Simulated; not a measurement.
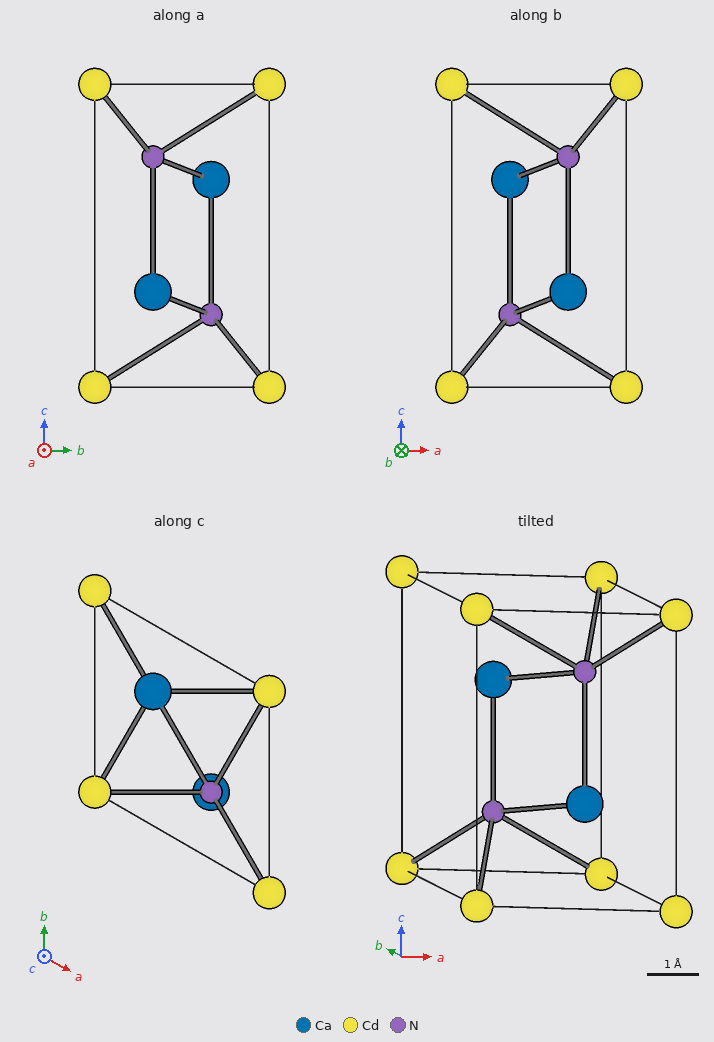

This ball-and-stick model is shown along the a axis, along the b axis, along the c axis and slightly off an axis. One conventional unit cell is outlined, and atoms on its boundary appear in each equivalent place.

Lattice parameters: a = 4.0040 Å, b = 4.0040 Å, c = 6.0209 Å, α = 90.000°, β = 90.000°, γ = 120.000°.

Write down what is shown as a CIF with its space group and independent sites, with free fractional coordinates to two decimals.

```cif
data_structure
_symmetry_space_group_name_H-M 'P -3 m 1'
_symmetry_Int_Tables_number 164
_cell_length_a 4.0040
_cell_length_b 4.0040
_cell_length_c 6.0209
_cell_angle_alpha 90.000
_cell_angle_beta 90.000
_cell_angle_gamma 120.000
_cell_volume 83.60
loop_
_atom_site_label
_atom_site_type_symbol
_atom_site_symmetry_multiplicity
_atom_site_Wyckoff_symbol
_atom_site_fract_x
_atom_site_fract_y
_atom_site_fract_z
_atom_site_occupancy
Ca1 Ca 2 d 0.3333 0.6667 0.69 1
Cd1 Cd 1 a 0.00 0.00 0.00 1
N1 N 2 d 0.3333 0.6667 0.24 1
```

Starting structure: a structure type filled with these elements by a generator (whether the compound takes this form wasn't checked). This is the structure after a relaxation with DFT PBE, scalar-relativistic, plane waves, PAW.

Run time: the PBE cell relaxation behind this (5 atoms in its input) took 60 s of wall time on one thread of Arm Neoverse V1, with a peak memory of 0.48 GiB. Launch command: `dft run input.yaml --threads 1 --pin off --max-ram 2560MiB --backend cpu --events-out ev --progress --plain --runs-dir out`. The host was shared with other jobs. The program was a development build.
